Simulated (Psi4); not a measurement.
# [SiH3]− (SMILES [SiH3-]): a chain of runs

Aim: a series of 14 runs (wB97X-D/def2-SVP, U-wB97X-D/def2-SVP) of H3Si. 

The results are computed with Psi4 1.11.

## 1. The system as given

[SiH3]− has 4 atoms, charge -1, and is taken as a singlet. SMILES: `[SiH3-]`. The coordinates come from a PBE0-D4/def2-TZVPD relaxation.

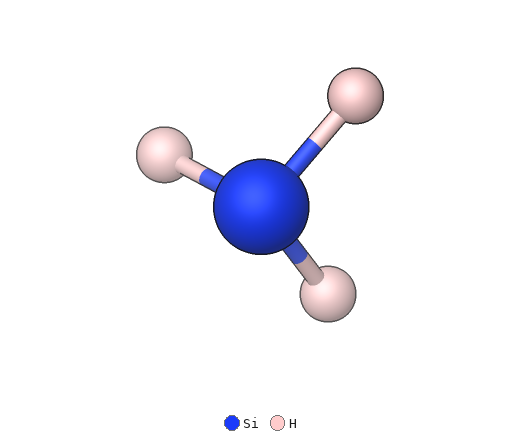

The structure, seen from a chosen angle (silicon blue, hydrogen pink).

## 2. A single-point energy at wB97X-D/def2-SVP (density fitting) (run 1)

calc.in

```
memory 1.6 GB

molecule {
  -1 1
  Si     0.539700    -0.050700    -0.300900
  H      0.426600     0.622300     1.085900
  H     -0.298500    -1.283700     0.106800
  H     -0.667800     0.712200    -0.891800
  symmetry c1
}

set globals {
  basis def2-SVP
  reference rks
}

result = energy('wb97x-d')
print_variables()
```

Run with:

```bash
$ psi4 calc.in calc.out -n 1
```

calc.out (excerpt; [...] marks lines left out):

```text
[...]
  Running in c1 symmetry.
[...]
  Nuclear repulsion =   15.080983681715599
[...]
  Multiplicity = 1
[...]
  Nalpha       = 9
  Nbeta        = 9
[...]
    Number of basis functions: 33
[...]
   @DF-RKS iter   1:  -291.11257983928647   -4.73612e-01   7.46492e-03 ADIIS/DIIS
[...]
   @DF-RKS iter   7:  -291.16993917430938   -2.19615e-09   1.92893e-07 DIIS
[...]
    Orbital Energies [Eh]
    ---------------------
    Doubly Occupied:
       1A    -65.981574     2A     -5.114689     3A     -3.463068
       4A     -3.463067     5A     -3.459421     6A     -0.356560
       7A     -0.159227     8A     -0.159214     9A     -0.039362
[...]
  @DF-RKS Final Energy:  -291.16993917430938
   => Energetics <=
    Nuclear Repulsion Energy =             15.0809836817155993
    One-Electron Energy =                -437.2461112413668047
    Two-Electron Energy =                 146.8709330684316683
    DFT Exchange-Correlation Energy =     -15.8752259432388474
    Empirical Dispersion Energy =          -0.0005187398510594
    VV10 Nonlocal Energy =                  0.0000000000000000
    Total Energy =                       -291.1699391743093770
[...]
 Multipole Moments:
 ------------------------------------------------------------------------------------
     Multipole            Electronic (a.u.)      Nuclear  (a.u.)        Total (a.u.)
 ------------------------------------------------------------------------------------
 L = 1.  Multiply by 2.5417464519 to convert [e a0] to [Debye]
 Dipole X            :          1.7882261           -1.8248965           -0.0366704
 Dipole Y            :         -0.1681000            0.1715173            0.0034173
 Dipole Z            :         -0.9968378            1.0174382            0.0206004
 Magnitude           :                                                    0.0421992
[...]
```

Wall time 2.8 s (1 thread of AMD EPYC 7R43 (Zen 3), shared host); peak memory 0.28 GiB.

## 3. The distorted shape: a single-point energy at wB97X-D/def2-SVP (density fitting) (run 2)

run.py

```python
import psi4

psi4.set_memory(1600000000)
psi4.set_num_threads(1)
psi4.set_output_file('run.log', False)

geom = psi4.geometry("""
-1 1
Si     0.522737     0.050239    -0.092902
H      0.426600     0.622300     1.085900
H     -0.315463    -1.182761     0.314798
H     -0.684763     0.813139    -0.683802
symmetry c1
""")

psi4.set_options({
    'basis': 'def2-SVP',
    'reference': 'rks',
})

e = psi4.energy('wb97x-d')
print(f'total energy {e:.8f} hartree = {e * 27.211386:.5f} eV')
```

Run with:

```bash
$ python run.py
```

run.log (excerpt; [...] marks lines left out):

```text
[...]
  Running in c1 symmetry.
[...]
  Nuclear repulsion =   15.963232157200022
[...]
  Multiplicity = 1
[...]
  Nalpha       = 9
  Nbeta        = 9
[...]
    Number of basis functions: 33
[...]
   @DF-RKS iter   1:  -291.08636417195180   -3.80588e-01   7.86290e-03 ADIIS/DIIS
[...]
   @DF-RKS iter   7:  -291.14924623871480   -6.35731e-09   4.00392e-07 DIIS
[...]
    Orbital Energies [Eh]
    ---------------------
    Doubly Occupied:
       1A    -65.960462     2A     -5.100094     3A     -3.448260
       4A     -3.448194     5A     -3.444522     6A     -0.370570
       7A     -0.170111     8A     -0.154331     9A     -0.032769
[...]
  @DF-RKS Final Energy:  -291.14924623871480
   => Energetics <=
    Nuclear Repulsion Energy =             15.9632321572000215
    One-Electron Energy =                -439.0752247806805713
    Two-Electron Energy =                 147.8807368542044571
    DFT Exchange-Correlation Energy =     -15.9175260648886674
    Empirical Dispersion Energy =          -0.0004644045501133
    VV10 Nonlocal Energy =                  0.0000000000000000
    Total Energy =                       -291.1492462387148521
[...]
 Multipole Moments:
 ------------------------------------------------------------------------------------
     Multipole            Electronic (a.u.)      Nuclear  (a.u.)        Total (a.u.)
 ------------------------------------------------------------------------------------
 L = 1.  Multiply by 2.5417464519 to convert [e a0] to [Debye]
 Dipole X            :          1.7681010           -1.8105572           -0.0424563
 Dipole Y            :          0.0416177            0.0861906            0.1278083
 Dipole Z            :         -0.5703108            0.8416114            0.2713006
 Magnitude           :                                                    0.3028886
[...]
```

Standard output:

```text
total energy -291.14924624 hartree = -7922.57452 eV
```

It took 2.7 s on 1 thread of AMD EPYC 7R43 (Zen 3), shared host; peak memory 0.28 GiB.

Runs 3 to 5 aren't shown in full; the table further down has their settings and results.

## 4. The distorted shape: the energy at wB97X-D/def2-SVP (density fitting) (run 6)

calc.dat

```
memory 1600 MB

molecule mol {
  -1 1
  Si     1.12674542    -0.73167928    -1.87890933
  H      0.80615716     1.17597657     2.05205360
  H     -0.45722302    -3.06171159    -1.10846799
  H     -1.15509887     0.70999278    -2.99554850
  units au
  symmetry c1
}

set basis def2-SVP
set reference rks

e, wfn = energy('wb97x-d', return_wfn=True)
```

Run with:

```bash
$ psi4 -n 1 calc.dat calc.out
```

calc.out (excerpt; [...] marks lines left out):

```text
[...]
  Running in c1 symmetry.
[...]
  Nuclear repulsion =   13.383386538692388
[...]
  Multiplicity = 1
[...]
  Nalpha       = 9
  Nbeta        = 9
[...]
    Number of basis functions: 33
[...]
   @DF-RKS iter   1:  -291.06398070183224   -5.91314e-01   6.89036e-03 ADIIS/DIIS
[...]
   @DF-RKS iter   8:  -291.11829102708055   -7.19547e-09   1.79447e-07 DIIS
[...]
    Orbital Energies [Eh]
    ---------------------
    Doubly Occupied:
       1A    -66.033872     2A     -5.163172     3A     -3.513119
       4A     -3.510253     5A     -3.507224     6A     -0.361101
       7A     -0.184510     8A     -0.114976     9A     -0.064281
[...]
  @DF-RKS Final Energy:  -291.11829102708055
   => Energetics <=
    Nuclear Repulsion Energy =             13.3833865386923883
    One-Electron Energy =                -433.2803638173285208
    Two-Electron Energy =                 144.5840300324937289
    DFT Exchange-Correlation Energy =     -15.8049224245694209
    Empirical Dispersion Energy =          -0.0004213563686874
    VV10 Nonlocal Energy =                  0.0000000000000000
    Total Energy =                       -291.1182910270805451
[...]
 Multipole Moments:
 ------------------------------------------------------------------------------------
     Multipole            Electronic (a.u.)      Nuclear  (a.u.)        Total (a.u.)
 ------------------------------------------------------------------------------------
 L = 1.  Multiply by 2.5417464519 to convert [e a0] to [Debye]
 Dipole X            :          1.8755005           -1.8726982            0.0028023
 Dipole Y            :         -1.0179900            0.4559604           -0.5620296
 Dipole Z            :         -2.7276984            1.6035691           -1.1241293
 Magnitude           :                                                    1.2568022
[...]
```

Run time: 2.7 s. Hardware: 1 thread of AMD EPYC 7R43 (Zen 3), shared host; peak memory 0.28 GiB.

Runs 7 to 13 aren't shown in full; the table further down has their settings and results.

[end of part 1 of 2]
